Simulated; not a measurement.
## How CsPt (hypothetical, P-6m2) expands on warming

Aim: the lattice, expansion, heat capacity and bulk modulus of CsPt (hypothetical) as it warms. The crystal structure is hypothetical: it was made by swapping elements on a known structure type.

Calculated with an electronic-structure code; DFT PBE, scalar-relativistic, plane waves, PAW.

### 1. The starting structure

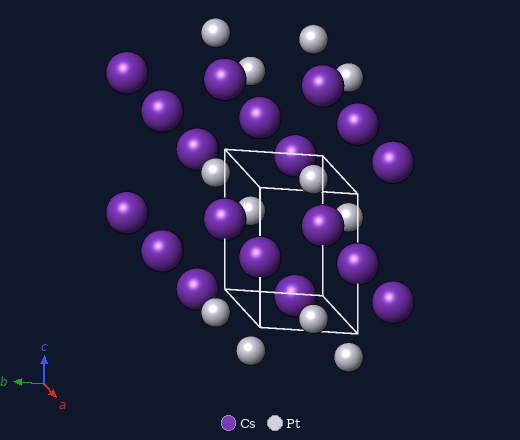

The cell as given, from a free direction (caesium purple, platinum light grey). 2×2×2 cells are drawn. Some periodic images of atoms are drawn too.

### 2. A first coarse run

A cheap single point shows whether the cell is a metal or an insulator and how far it is from rest; that sets the k-mesh and the occupations of what follows.

The input, input.yaml:

```yaml
crystal:
  lattice:
    - [3.86544, 0.0, 0.0]
    - [-1.93272, 3.34757, 0.0]
    - [0.0, 0.0, 5.98803]
  atoms:
    - { symbol: Cs, position: [0.0, 0.0, 0.5] }
    - { symbol: Pt, position: [0.6666666667, 0.3333333333, 0.0] }
kpoints:
  mp_grid: { grid: [6, 6, 4] }
hamiltonian:
  xc: pbe
scf:
  occupations: { method: gaussian, width: 0.1 }
output:
  forces: true
  stress: true
  eigenvalues: true
```

Run with:

```console
dft run input.yaml --threads 4 --pin off --max-ram 8192MiB --backend cpu --events-out ev --progress --plain --runs-dir out
```

Numbers of over 12 decimals in the logs are rounded to 6 here.

The program printed:

```text
Engine: dft, x86_64-unknown-linux-gnu
Pseudopotentials: kind: paw
Pseudopotential: Cs, paw, valence charge 9, recommended cutoff 420 eV (normal), Cs.paw
Pseudopotential: Pt, paw, valence charge 18, recommended cutoff 420 eV (normal), Pt.paw
Functional definition: PBE
  parameter kappa = 0.804
  parameter beta = 0.066725
  exchange = pbe_x(kappa = kappa, mu = beta*pi^2/3)
  correlation = pbe_c(beta = beta)
Crystal: 2 atoms, lattice volume = 77.484 Å³
Basis set: ecut = 420 eV, 1497 PW (Γ), exchange–correlation on 54×54×90 points (8 copies of the dense FFT grid, shifted against one another)
Bands: 18, of which v1, the nominal top of the filled ones, is band 14 counted from 1 (13 counted from 0)
Symmetry: 12 space group operations
Space group: P-6m2 (ITA 187), of the structure as read, at distance tolerance 4.3e-5 Å
k-points: 21 of 144 (time reversal used)
Non-local potential: Cs, projectors of the file, l = 0: 3, l = 1: 2, l = 2: 2, l = 3: 2
Non-local potential: Pt, projectors of the file, l = 0: 3, l = 1: 2, l = 2: 2, l = 3: 1
PAW form: soft (Blöchl's): semilocal exchange-correlation on the pseudo side does not see the compensation charge
PAW one-centre angular grid: Cs, 194 points (default); XC on 64 Gauss nodes
PAW one-centre angular grid: Pt, 590 points (default); XC on 64 Gauss nodes
Initial density: superposition of atomic densities (neutral atoms: chi_scale 0, normalization atom), corrected by the library's trained network
Initial wavefunctions: pseudopotential atomic-orbital guess
Functional: x = pbe(κ = 0.804, μ = 0.219515), c = pbe(β = 0.066725)
SCF iter   1: F=—  HF=-18192.104564 eV  |F-HF|=—  |Δ(HF+E_count)|=         —  Δρ=2.14e-3  dr2=6.15e-3  ethr=1.77e-3  ⟨swp⟩=6.1  Hψ=2008  notcnv=0
preconditioner: auto → Resta (q_TF=auto, 2.289 Å⁻¹)  ε∞=6.7  [insulator: Δε(μ)=0.598 eV  Ē_g=7.259 eV  σ=0.100 eV  W_gap=0.68  n_scr=22 (ndim 8)  ℏωp=17.4 eV  f_vac=0.002  D(μ)=0.93/eV (n_scr^D=2)  ε∞_Penn≈6.7]
SCF iter   2: F=—  HF=-18192.104936 eV  |F-HF|=—  |Δ(HF+E_count)|=   3.72e-4  Δρ=1.01e-3  dr2=1.12e-3  ethr=2.28e-5  ⟨swp⟩=1.3  Hψ=559  notcnv=0
SCF iter   3: F=—  HF=-18192.105134 eV  |F-HF|=—  |Δ(HF+E_count)|=   1.99e-4  Δρ=3.52e-4  dr2=3.09e-4  ethr=4.16e-6  ⟨swp⟩=1.8  Hψ=467  notcnv=0
SCF iter   4: F=—  HF=-18192.105131 eV  |F-HF|=—  |Δ(HF+E_count)|=   2.66e-6  Δρ=1.23e-4  dr2=4.54e-5  ethr=1.14e-6  ⟨swp⟩=2.0  Hψ=433  notcnv=0
SCF iter   5: F=—  HF=-18192.105125 eV  |F-HF|=—  |Δ(HF+E_count)|=   6.55e-6  Δρ=2.64e-5  dr2=1.29e-6  ethr=1.68e-7  ⟨swp⟩=2.1  Hψ=484  notcnv=0
SCF iter   6: F=-18192.105125 eV  HF=-18192.105125 eV  |F-HF|=5.91e-9  |Δ(HF+E_count)|=   2.24e-7  Δρ=7.61e-6  dr2=8.96e-8  ethr=3.70e-10  ⟨swp⟩=5.2  Hψ=1962  notcnv=0
SCF 1 converged in 6 iterations: F = -18192.105125 eV  dr2 = 8.96e-8
  greatest PAW one-centre occupation: 1.000 electrons in one spin orbital (limit 2), on the Pt atom at site 1 (counted from 0), in its partial waves of l = 0
SCF converged after 6 iterations
Free energy (F): -18192.105125 eV
Harris-Foulkes:  -18192.105125 eV  (|F-HF|=5.91e-9)
Internal energy: -18192.100514 eV  (E = F + TS)
E sigma→0 (E₀):  -18192.102820 eV
Entropy (-TS):   -0.004611 eV (-2.306 meV/atom)
Fermi energy:    7.155445 eV
--- Per-component energies (eV) ---
  E_band       = -408.385510
  E_kinetic    = 779.837548
  E_local      = -3128.072605  (includes V_loc(G=0)·N_el)
  E_nonlocal   = 233.138421
  E_hartree    = 1221.655911
  E_xc         = -433.265845
  E_vxc        = -425.212837  (∫ρ·V_xc dr)
  E_paw        = -14522.011028  (= ΣΔE_a)
  E_vpaw       = -311.392804  (= ΣTr[D̂ρ^β])
  E_aug_tail   = 0.000194  (compensation charges beyond the density's cutoff)
  E_ewald      = -2343.383110
  E_smearing   = -0.004611  (= −TS)
  E_closure    = -0.000000  (closes the sum)
  Σ components = -18192.105125   (vs F -18192.105125, Δ=0.00e0)
--- Forces (eV/Å), atoms counted from 1 ---
  atom   1  Cs    -0.00000000    -0.00000000     0.00000000
  atom   2  Pt    -0.00000000    -0.00000000     0.00000000
  max |Σ_I F_I| component: 4.63e-17 eV/Å
--- Stress (GPa, compression-positive) ---
       -3.189570       0.000000      -0.000000
        0.000000      -3.189570       0.000000
       -0.000000       0.000000      -5.867744
  P = ⅓ Tr σ = -4.0823 GPa (-40.823 kbar)
--- Band table (eV; the first three rows and the last of 21) ---
  k-point 0: bands = [... 10 lower, 6.4617, 6.4617, 6.7637, 6.7637, 9.4404, 11.0731, 11.9509, 11.9509]
  k-point 1: bands = [... 10 lower, 6.4497, 6.4497, 6.7664, 6.7664, 8.7538, 10.8519, 12.0562, 12.0562]
  k-point 2: bands = [... 10 lower, 6.4393, 6.5506, 6.7672, 6.7672, 7.7832, 10.7010, 12.1791, 12.1791]
  k-point 20: bands = [... 10 lower, 6.4400, 6.4497, 6.5725, 7.9111, 9.6686, 11.0124, 11.8106, 11.9865]
```

Elapsed: 1.5 s, on 4 threads of Intel Xeon 6975P-C (Granite Rapids), shared host; peak memory 0.43 GiB; 2.6 s of CPU time.

The column dr2 measures how far the density is from self-consistency, as an energy; F and HF (Harris–Foulkes) agree once it is small.

This step gave:

- pressure: -4.082 GPa
- volume per atom: 38.74 Å³
- gap on the k-mesh: 0 eV

The start is under -4.1 GPa at this level and looks like a metal on this mesh.

### 3. Relaxation

Phonons are second derivatives about a minimum, so cell and atoms are relaxed first, inside the symmetry of the start.

input.yaml, the sections that differ from step 2:

```yaml
kpoints:
  mp_grid: { grid: [12, 12, 8] }
output:
  forces: true
  stress: true
  eigenvalues: true
  write_density: true
  write_potential: true
  elf: true
  volumetric_format: npy
relax:
  adjacent_minimum: "off"
  f_tol: 0.005
  max_steps: 80
  cell: { stress_tol: 0.05 }
# crystal, hamiltonian, scf: as in step 2
```

The program printed:

```text
[...]
Crystal: 2 atoms, lattice volume = 77.484 Å³
Basis set: ecut = 420 eV, 1497 PW (Γ), exchange–correlation on 54×54×90 points (8 copies of the dense FFT grid, shifted against one another)
Bands: 18, of which v1, the nominal top of the filled ones, is band 14 counted from 1 (13 counted from 0)
Symmetry: 12 space group operations
[...]
k-points: 95 of 1152 (time reversal used)
[...]
SCF iter   1: F=—  HF=-18192.076138 eV  |F-HF|=—  |Δ(HF+E_count)|=         —  Δρ=2.94e-3  dr2=9.81e-3  ethr=1.77e-3  ⟨swp⟩=6.1  Hψ=9107  notcnv=0
[...]
SCF iter   7: F=-18192.076124 eV  HF=-18192.076124 eV  |F-HF|=2.02e-8  |Δ(HF+E_count)|=   3.42e-7  Δρ=9.28e-6  dr2=9.59e-8  ethr=3.70e-10  ⟨swp⟩=8.1  Hψ=12061  notcnv=0
SCF 1 converged in 7 iterations: F = -18192.076124 eV  dr2 = 9.59e-8
[...]
relax step   1: F+E_penalty+E_count = -18192.07612417 eV  Δ(F+E_penalty+E_count) = +0.000e0 eV  max|allowed force component| = 1.156e-17 eV/Å  Δτ_max = 0.0000 Å  P = -3.951 GPa  Ω = 77.484 Å³  (7 SCF iters, dr2 threshold 1.00e-7 eV, accepted)
Crystal: 2 atoms, lattice volume = 70.906 Å³
Basis set: ecut = 420 eV, 1399 PW (Γ), exchange–correlation on 54×54×90 points (8 copies of the dense FFT grid, shifted against one another)
[...]
iter 1 solved again at ethr=5.16e-4 eV; its pass at ethr=3.10e-3 eV (dr2=1.39e-1 eV) is discarded
[...]
SCF iter   7: F=-18192.240334 eV  HF=-18192.240334 eV  |F-HF|=7.41e-8  |Δ(HF+E_count)|=   1.37e-6  Δρ=1.22e-5  dr2=1.23e-7  ethr=7.41e-10  ⟨swp⟩=10.7  Hψ=13318  notcnv=0
SCF 2 converged in 7 iterations: F = -18192.240334 eV  dr2 = 1.23e-7
relax step   2: F+E_penalty+E_count = -18192.24033396 eV  Δ(F+E_penalty+E_count) = -1.642e-1 eV  max|allowed force component| = 1.735e-17 eV/Å  Δτ_max = 0.0000 Å  P = -3.081 GPa  Ω = 70.906 Å³  energy of the carried Pulay correction = +4.729e-4 eV  (7 SCF iters, dr2 threshold 2.00e-7 eV, accepted)
Crystal: 2 atoms, lattice volume = 61.100 Å³
Basis set: ecut = 420 eV, 1147 PW (Γ), exchange–correlation on 54×54×90 points (8 copies of the dense FFT grid, shifted against one another)
[...]
SCF iter   8: F=-18192.368351 eV  HF=-18192.368351 eV  |F-HF|=2.75e-9  |Δ(HF+E_count)|=   1.88e-7  Δρ=5.68e-6  dr2=2.57e-8  ethr=7.41e-10  ⟨swp⟩=9.4  Hψ=11992  notcnv=0
SCF 3 converged in 8 iterations: F = -18192.368351 eV  dr2 = 2.57e-8
relax step   3: F+E_penalty+E_count = -18192.36835081 eV  Δ(F+E_penalty+E_count) = -1.280e-1 eV  max|allowed force component| = 2.313e-18 eV/Å  Δτ_max = 0.0000 Å  P = -0.658 GPa  Ω = 61.100 Å³  energy of the carried Pulay correction = +1.290e-3 eV  (8 SCF iters, dr2 threshold 2.00e-7 eV, accepted)
[...]
relax step   4: F+E_penalty+E_count = -18192.40454816 eV  Δ(F+E_penalty+E_count) = -3.620e-2 eV  max|allowed force component| = 1.619e-17 eV/Å  Δτ_max = 0.0000 Å  P = +1.043 GPa  Ω = 55.970 Å³  energy of the carried Pulay correction = +1.794e-3 eV  (7 SCF iters, dr2 threshold 2.00e-7 eV, accepted)
[...]
relax step   5: F+E_penalty+E_count = -18192.41186607 eV  Δ(F+E_penalty+E_count) = -7.318e-3 eV  max|allowed force component| = 2.544e-17 eV/Å  Δτ_max = 0.0000 Å  P = -0.124 GPa  Ω = 57.071 Å³  energy of the carried Pulay correction = +1.705e-3 eV  (7 SCF iters, dr2 threshold 2.00e-7 eV, accepted)
[...]
relax step   6: F+E_penalty+E_count = -18192.41283312 eV  Δ(F+E_penalty+E_count) = -9.671e-4 eV  max|allowed force component| = 3.238e-17 eV/Å  Δτ_max = 0.0000 Å  P = -0.090 GPa  Ω = 57.326 Å³  energy of the carried Pulay correction = +1.674e-3 eV  (6 SCF iters, dr2 threshold 2.00e-7 eV, accepted)
[...]
relax step   7: F+E_penalty+E_count = -18192.41292094 eV  Δ(F+E_penalty+E_count) = -8.782e-5 eV  max|allowed force component| = 5.493e-17 eV/Å  Δτ_max = 0.0000 Å  P = -0.006 GPa  Ω = 57.137 Å³  energy of the carried Pulay correction = +1.693e-3 eV  (6 SCF iters, dr2 threshold 2.97e-8 eV, accepted)
Basis set: ecut = 420 eV, 1099 PW (Γ), exchange–correlation on 48×48×80 points (8 copies of the dense FFT grid, shifted against one another)
[...]
SCF iter   7: F=-18192.410986 eV  HF=-18192.410986 eV  |F-HF|=3.64e-12  |Δ(HF+E_count)|=    0.00e0  Δρ=3.61e-8  dr2=8.49e-13  ethr=1.00e-12  ⟨swp⟩=5.0  Hψ=6407  notcnv=0
SCF 8 converged in 7 iterations: F = -18192.410986 eV  dr2 = 8.49e-13
relax step   8: F+E_penalty+E_count = -18192.41098582 eV  Δ(F+E_penalty+E_count) = +1.935e-3 eV  max|allowed force component| = 5.493e-17 eV/Å  Δτ_max = 0.0000 Å  P = -0.014 GPa  Ω = 57.137 Å³  stress off target by 1.75e-2 GPa  SCF on the basis re-selected at this cell (its energy is not comparable with the rows above)  (7 SCF iters)
basis re-selected at this cell: Δ(F+E_penalty+E_count) = +1.935e-3 eV, ΔP = -0.008 GPa vs the last step (what re-selecting the basis moved, of the pressure what is left beyond the Pulay correction that the steps carried, after the strain that the cell walked since its last selection, with what the two solves' SCF thresholds leave and, on support functions, any second-order correction that the steps lacked; it is no measure of the basis error at this ecutwfc). The dense FFT grid was sized anew with the basis: this SCF ran on 24×24×40 points, the steps before it on 27×27×45, so part of this shift can come from that change (see relax.cell in the input reference). [rest of the remark cut]
SCF converged after 7 iterations
Free energy (F): -18192.410986 eV
[...]
Internal energy: -18192.402997 eV  (E = F + TS)
E sigma→0 (E₀):  -18192.406992 eV
Entropy (-TS):   -0.007988 eV (-3.994 meV/atom)
Fermi energy:    11.361300 eV
[...]
--- Stress (GPa, compression-positive) ---
       -0.017484       0.000000      -0.000000
        0.000000      -0.017484      -0.000000
       -0.000000      -0.000000      -0.006695
  P = ⅓ Tr σ = -0.0139 GPa (-0.139 kbar)
--- Band table (eV; the first three rows and the last of 95) ---
  k-point 0: bands = [... 10 lower, 9.9232, 9.9232, 10.4732, 10.4732, 13.8747, 16.0606, 16.3428, 16.3428]
  k-point 1: bands = [... 10 lower, 9.9167, 9.9167, 10.4763, 10.4763, 13.8089, 15.6740, 16.3788, 16.3788]
  k-point 2: bands = [... 10 lower, 9.9019, 9.9019, 10.4825, 10.4825, 13.5384, 14.8715, 16.4724, 16.4724]
  k-point 94: bands = [... 10 lower, 9.7428, 9.8682, 10.0899, 12.3620, 13.5214, 16.3333, 16.9181, 17.1047]
--- Relaxed structure (7 steps of the walk, 7 accepted, 1 SCFs on fresh bases) ---
  F+E_penalty+E_count = -18192.41098582 eV   max|allowed force component| = 5.493e-17 eV/Å   (the final SCF, on the basis selected at the relaxed cell)
  cell:  # Å, volume = 57.1372 Å³
    - [3.438927, -4.735244926512664e-17, 0]
    - [-1.719464, 2.978199, 0]
    - [0, 0, 5.578822]
  atoms:
    - { symbol: Cs, position: [-2.7755575615628914e-17, 0, 0.5] }
    - { symbol: Pt, position: [0.666667, 0.333333, 0] }
```

Elapsed: 15 s, on 4 threads; peak memory 0.59 GiB; 58 s of CPU time.

Relaxation path:

```
step  energy less that of the first step (eV)  largest force component (eV/Å)  pressure (GPa)  volume (Å³)
   1                                   0.0000                          0.0000           -3.95        77.48
   2                                  -0.1642                          0.0000           -3.08        70.91
   3                                  -0.2922                          0.0000           -0.66        61.10
   4                                  -0.3284                          0.0000            1.04        55.97
   5                                  -0.3357                          0.0000           -0.12        57.07
   6                                  -0.3367                          0.0000           -0.09        57.33
   7                                  -0.3368                          0.0000           -0.01        57.14
  8*                                  -0.3349                          0.0000           -0.01        57.14
```

Relaxation steps marked * repeat the geometry before them on a plane-wave basis chosen anew for their cell, so energy and pressure can jump there.

Forces are held to the 12 operations that the run works with; a distortion that breaks them can't arise in this run.

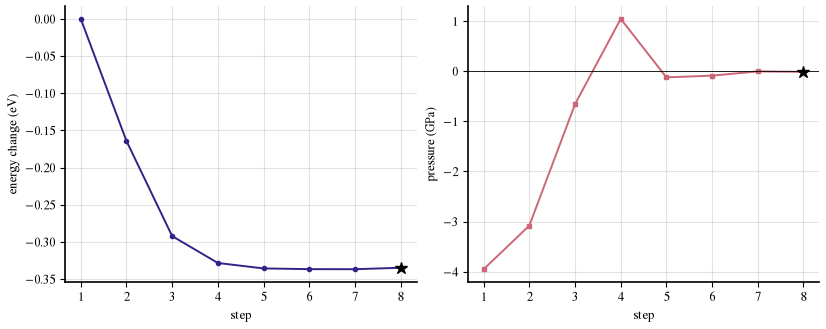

Energy and pressure along the relaxation. Stars mark steps on a basis chosen anew.

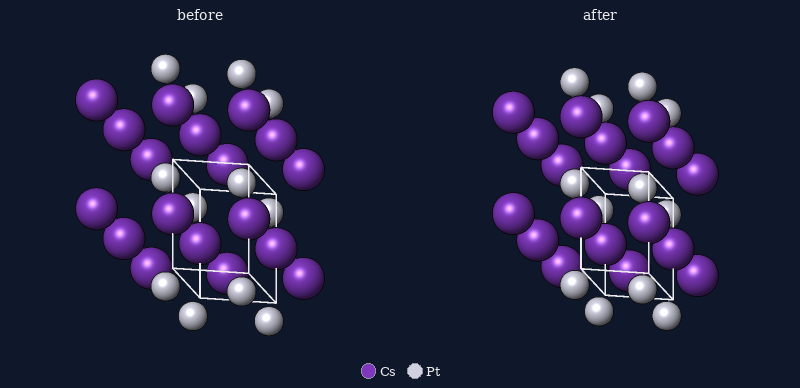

The structure before and after the relaxation, drawn at the same scale.

```
conventional cell, symmetrised  before  after   change
                         a (Å)   3.865  3.439  -11.0 %
                         b (Å)   3.865  3.439  -11.0 %
                         c (Å)   5.988  5.579   -6.8 %
              volume (Å³/atom)   38.74  28.57  -26.3 %
```

Final coordinates:

```cif
data_structure
_symmetry_space_group_name_H-M 'P 1'
_symmetry_Int_Tables_number 1
_cell_length_a 3.4389
_cell_length_b 3.4389
_cell_length_c 5.5788
_cell_angle_alpha 90.000
_cell_angle_beta 90.000
_cell_angle_gamma 120.000
_cell_volume 57.14
loop_
_atom_site_label
_atom_site_type_symbol
_atom_site_fract_x
_atom_site_fract_y
_atom_site_fract_z
_atom_site_occupancy
Cs1 Cs 0.00000 0.00000 0.50000 1
Pt2 Pt 0.66667 0.33333 0.00000 1
```

Numbers from this step:

```yaml
pressure: -0.01389 GPa
volume_per_atom: 28.57 Å³
```

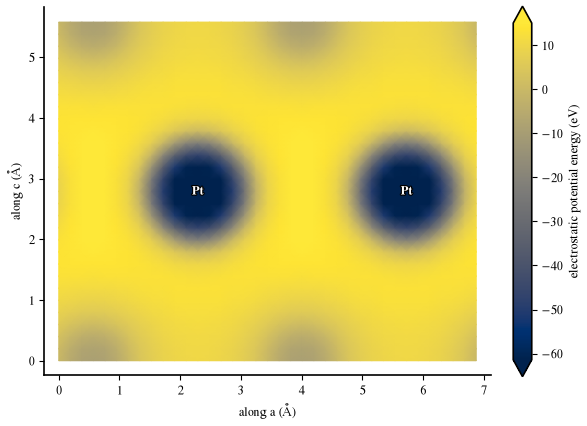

Electrostatic potential energy in the ac plane at fractional y = 0.333, with atoms of Pt within 0.2 Å of it. With pseudopotentials it is smooth inside the atoms' cores, unlike the true potential. The map starts off the cell's origin, so that atoms lie inside it.

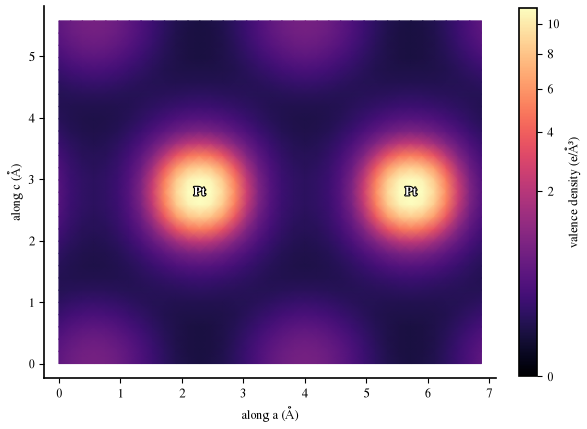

Valence density in the ac plane at fractional y = 0.333, with atoms of Pt within 0.2 Å of it. It is the smooth field of the valence electrons, not physical close to the nuclei. The map starts off the cell's origin, so that atoms lie inside it. The colour scale is stretched toward low values.

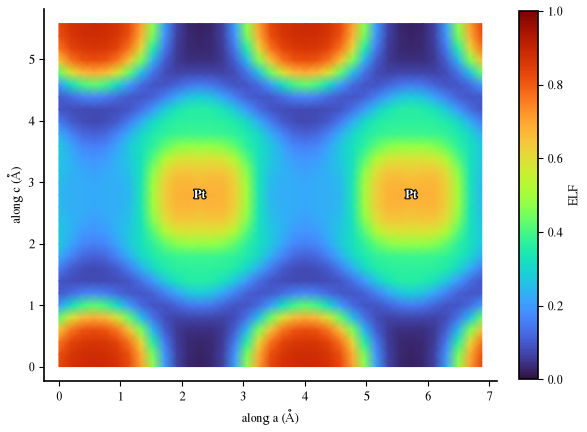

ELF in the ac plane at fractional y = 0.333, with atoms of Pt within 0.2 Å of it. It is the smooth field of the valence electrons, not physical close to the nuclei. The map starts off the cell's origin, so that atoms lie inside it.

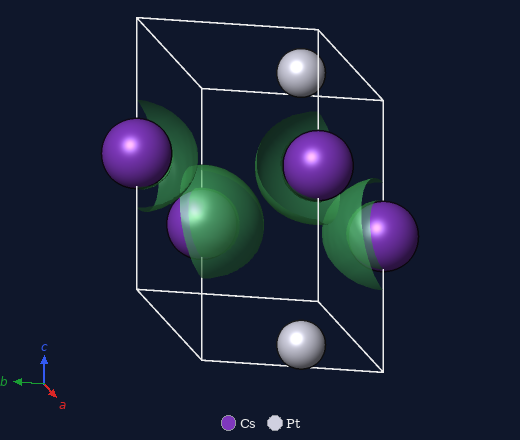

Surface of ELF = 0.81.

The relaxation ends with a pressure of -0.01 GPa.

[end of part 1 of 4]

[Logs are printed without paths, hosts, clocks, repeated set-up lines and the standing remarks that a program may print on its own settings, such as how far it seeks lower states.]

[Hosts, paths, dates, database ids (printed as entryN), source tags and the programs' standing remarks are cut or masked in the printed files.]

[A step with changed settings may run another functional than the one named; its input shows which.]

[Pressures of single members of a volume series are the stress at the run's cutoff; with an incomplete basis they can lie off −dE/dV of the same runs, and they are not shown converged.]
